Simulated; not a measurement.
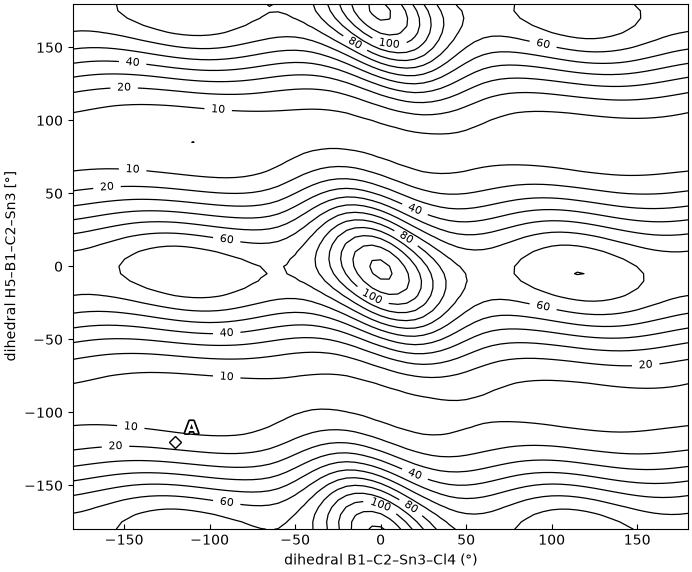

CH6BClSn, SMILES B[CH2][SnH2][Cl]. Coordinates scanned: (1) dihedral B1–C2–Sn3–Cl4; (2) dihedral H5–B1–C2–Sn3. Nothing is relaxed (all other coordinates rigid). The grid has 18 × 18 points. Points are written as (first, second). Energies are in kJ/mol, from the relaxed molecule at the same level. All numbers below come from an electronic-structure code, RKS PBE0-D4/def2-SVP.

Drawn: contour lines labelled in kJ/mol, the point A. Between grid points the surface is interpolated.

Is A at rest? If not, where is it pushed?

Answer. A, at (−120°, −120°), is not a stationary point. The computed force is 0.11 kJ/mol for each degree towards larger values of dihedral B1–C2–Sn3–Cl4 and 0.87 kJ/mol for each degree towards larger values of dihedral H5–B1–C2–Sn3.

Run time: the run behind this (10 atoms in its input) took 28 min on one thread of Arm Neoverse V2. The host was shared, so the time is rough. The program was a development build.
